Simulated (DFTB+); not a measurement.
# C3H10N+ (SMILES CC[NH2+]C) at DFTB2

We compute a geometry optimisation of C3H10N+. 

The calculation is run with DFTB+ 25.1.

3 further runs of the same task are left out: 3 set aside as unsound or not needed.

## 1. The molecule

C3H10N+ has 14 atoms, charge +1, and is taken as a singlet. As SMILES, `CC[NH2+]C`. The coordinates come from a GFN2-xTB relaxation. This is one conformer, not always the lowest. The run starts from this shape.

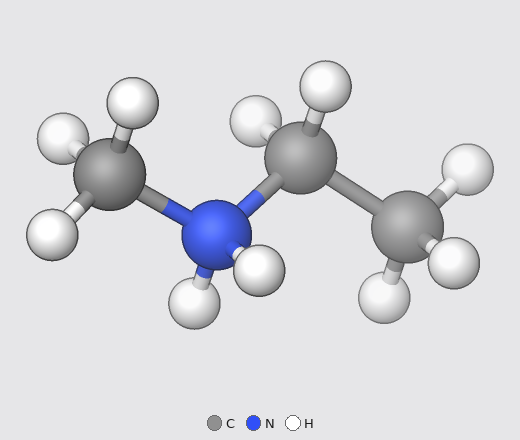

Viewed from a chosen angle; carbon grey, nitrogen blue, hydrogen white.

## 2. A structure relaxation at DFTB2

geo.gen reads:

```
14 C
C N H
   1  1     -0.815250      1.699810     -0.281970
   2  1     -0.350010      0.476170      0.483580
   3  2      0.341930     -0.478710     -0.430400
   4  1      0.825060     -1.703420      0.237330
   5  3     -1.525200      1.435290     -1.062120
   6  3     -1.314030      2.382750      0.399410
   7  3      0.021380      2.231880     -0.728420
   8  3     -1.197850     -0.040430      0.936880
   9  3      0.348720      0.758010      1.273180
  10  3     -0.308380     -0.731920     -1.186000
  11  3      1.133910      0.009470     -0.868800
  12  3     -0.012340     -2.240180      0.679130
  13  3      1.529000     -1.442940      1.025470
  14  3      1.323060     -2.355790     -0.477280
```

dftb_in.hsd reads:

```
Geometry = GenFormat {
  <<< "geo.gen"
}

Driver = GeometryOptimisation {
  Optimiser = Rational {}
  MaxSteps = 300
  Convergence {
    GradElem = 1e-05
  }
  AppendGeometries = Yes
}

Hamiltonian = DFTB {
  SCC = Yes
  SlaterKosterFiles = Type2FileNames {
    Prefix = "slakos/"
    Separator = ""
    Suffix = ".spl"
    LowerCaseTypeName = Yes
  }
  MaxAngularMomentum {
    C = "p"
    N = "p"
    H = "s"
  }
  Charge = 1
  SCCTolerance = 1e-09
  Filling = Fermi {
    Temperature [K] = 300
  }
}

Analysis {
  PrintForces = Yes
}

Options {
  WriteResultsTag = Yes
}

ParserOptions {
  ParserVersion = 14
}
```

The run is started by

```
$ dftb+ > output.log
```

Log:

```text
|  DFTB+ development version (commit: a23bfb2)

Reading input file 'dftb_in.hsd'
Parser version: 14

--------------------------------------------------------------------------------
Reading SK-files:
./slakos/cc.spl
./slakos/cn.spl
./slakos/ch.spl
./slakos/nn.spl
./slakos/nh.spl
./slakos/hh.spl
Done.

Processed input in HSD format written to 'dftb_pin.hsd'

[... 143 lines left out ...]
Total Energy:                      -11.0133208542 H         -299.6877 eV
[... 242 lines left out ...]
Force related energy:              -11.0134528051 H         -299.6913 eV
[... 256 lines left out ...]
 iSCC Total electronic   Diff electronic      SCC error
[... 248 lines left out ...]
Total Mermin free energy:          -11.0134543482 H         -299.6913 eV
[... 242 lines left out ...]
total energy  -1.1013454E+01 H       energy change -9.6418695E-10 H
[... 254 lines left out ...]
Total Energy:                      -11.0134543724 H         -299.6913 eV
[... 242 lines left out ...]
Force related energy:              -11.0134543807 H         -299.6913 eV
[... 149 lines left out ...]
 iSCC Total electronic   Diff electronic      SCC error
[... 19 lines left out ...]
 iSCC Total electronic   Diff electronic      SCC error
[... 19 lines left out ...]
 iSCC Total electronic   Diff electronic      SCC error
[... 19 lines left out ...]
 iSCC Total electronic   Diff electronic      SCC error
[... 19 lines left out ...]
 iSCC Total electronic   Diff electronic      SCC error
[... 19 lines left out ...]
 iSCC Total electronic   Diff electronic      SCC error
[... 6 lines left out ...]
Total Energy:                      -11.0134543882 H         -299.6913 eV
Extrapolated to 0K:                -11.0134543882 H         -299.6913 eV
Total Mermin free energy:          -11.0134543882 H         -299.6913 eV
Force related energy:              -11.0134543882 H         -299.6913 eV

total energy  -1.1013454E+01 H       energy change -5.4603255E-10 H
gradient norm  2.3278471E-05 H/a0    max. gradient  9.9814830E-06 H/a0
step length    2.3397475E-05 a0      max. step      1.0067540E-05 a0

Geometry converged

--------------------------------------------------------------------------------
--------------------------------------------------------------------------------
Pre-SCC initialisation                 +       0.02 (  3.2%)       0.01 (  2.2%)
SCC                                    +       0.39 ( 75.4%)       0.42 ( 77.0%)
Post-SCC processing                    +       0.11 ( 21.1%)       0.11 ( 20.5%)
--------------------------------------------------------------------------------
Missing                                +       0.00 (  0.3%)       0.00 (  0.4%)
Total                                  =       0.52 (100.0%)       0.55 (100.0%)
--------------------------------------------------------------------------------
```

detailed.out:

```text
Fermi distribution function

Geometry optimization step: 92

********************************************************************************
 iSCC Total electronic   Diff electronic      SCC error
    5   -0.11300001E+02    0.00000000E+00    0.79568352E-10
********************************************************************************

 Total charge:     1.00000000

 Atomic gross charges (e)
 Atom           Charge
    1      -0.21267797
    2      -0.04946517
    3       0.07638537
    4      -0.14805575
    5       0.08866155
    6       0.12322297
    7       0.08859519
    8       0.10466205
    9       0.10462948
   10       0.23057562
   11       0.23056684
   12       0.12154027
   13       0.12155064
   14       0.11980892

[... 69 lines left out ...]
Band energy:                       -17.4240510590 H         -474.1326 eV
[... 5 lines left out ...]
Energy H0:                         -11.4213604489 H         -310.7910 eV
Energy SCC:                          0.1213594280 H            3.3024 eV
Total Electronic energy:           -11.3000010209 H         -307.4887 eV
Repulsive energy:                    0.2865466327 H            7.7973 eV
Total energy:                      -11.0134543882 H         -299.6913 eV
Extrapolated to 0:                 -11.0134543882 H         -299.6913 eV
Total Mermin free energy:          -11.0134543882 H         -299.6913 eV
Force related energy:              -11.0134543882 H         -299.6913 eV

Non-constrained calculation

SCC converged

Full geometry written in geo_end.{xyz|gen}

Total Forces
    1      0.000000515505     -0.000000571960      0.000001223256
    2     -0.000000561691     -0.000002171396     -0.000001242112
    3      0.000000514678      0.000000430895     -0.000002717279
[... 10 lines of this table left out ...]
   14     -0.000007499722     -0.000005170278      0.000002110677

Maximal derivative component:        0.998148E-05 au

Warning: dipole moment is not defined absolutely!
Dipole moment:    0.46163081   -0.69994656   -0.45492222 au
Dipole moment:    1.17334858   -1.77908683   -1.15629703 Debye

Geometry converged
```

Wall time 0.6 s (1 thread of Intel Xeon Platinum 8375C at 2.90GHz (Ice Lake), shared host).

Step by step:

```
step  energy from the first frame kept (eV)
   0                                 0.0000
   4                                -0.0250
   8                                -0.0281
  12                                -0.0289
  16                                -0.0293
  20                                -0.0293
  24                                -0.0293
  28                                -0.0293
  32                                -0.0293
  36                                -0.0293
  40                                -0.0293
  44                                -0.0293
  48                                -0.0293
  52                                -0.0293
  56                                -0.0293
  60                                -0.0293
  64                                -0.0293
  68                                -0.0293
  72                                -0.0293
  76                                -0.0293
  80                                -0.0293
  84                                -0.0293
  88                                -0.0293
  92                                -0.0293
```

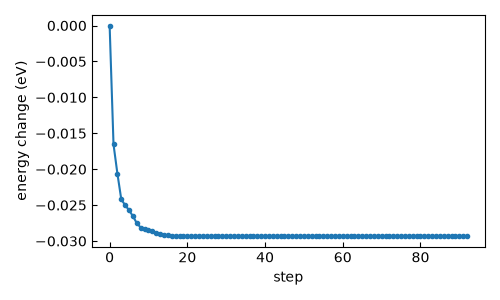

Energy along the run.

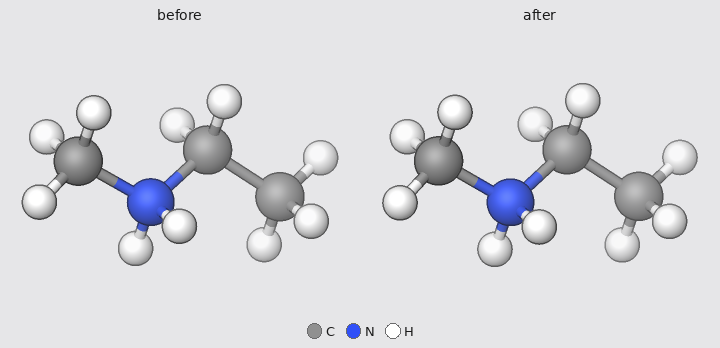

Before and after, at one scale.

After the run. Bond lengths: C1–C2 1.506 Å, C2–N3 1.491 Å, N3–C4 1.470 Å, C1–H5 1.096 Å, C1–H6 1.094 Å, C1–H7 1.096 Å, C2–H8 1.105 Å, C2–H9 1.105 Å, N3–H10 1.042 Å, N3–H11 1.042 Å, C4–H12 1.097 Å, C4–H13 1.097 Å, C4–H14 1.097 Å. Some angles: C1–C2–N3 110.0°, C2–N3–C4 113.2°, C1–C2–H8 111.8°, C1–C2–H9 111.8°, N3–C2–H8 107.5°, N3–C2–H9 107.5°, C2–C1–H5 111.0°, C2–C1–H6 109.6°, C2–C1–H7 111.1°, C2–N3–H10 108.9°.

## 3. Outcome

Level: DFTB2.

| quantity | value |
| --- | --- |
| total energy at the end | -11.01345 Eh |
| HOMO energy | -13.64 eV |
| LUMO energy | 0.05 eV |
| HOMO–LUMO gap | 13.69 eV |

**Reading.** At the final geometry: Bond lengths: C1–C2 1.506 Å, C2–N3 1.491 Å, N3–C4 1.470 Å, C1–H5 1.096 Å, C1–H6 1.094 Å, C1–H7 1.096 Å, C2–H8 1.105 Å, C2–H9 1.105 Å, N3–H10 1.042 Å, N3–H11 1.042 Å, C4–H12 1.097 Å, C4–H13 1.097 Å, C4–H14 1.097 Å. Some angles: C1–C2–N3 110.0°, C2–N3–C4 113.2°, C1–C2–H8 111.8°, C1–C2–H9 111.8°, N3–C2–H8 107.5°, N3–C2–H9 107.5°, C2–C1–H5 111.0°, C2–C1–H6 109.6°, C2–C1–H7 111.1°, C2–N3–H10 108.9°. The optimisation took 92 steps and changed the energy by -0.029 eV. Mulliken charges run from -0.21 on C1 to +0.23 on H10.
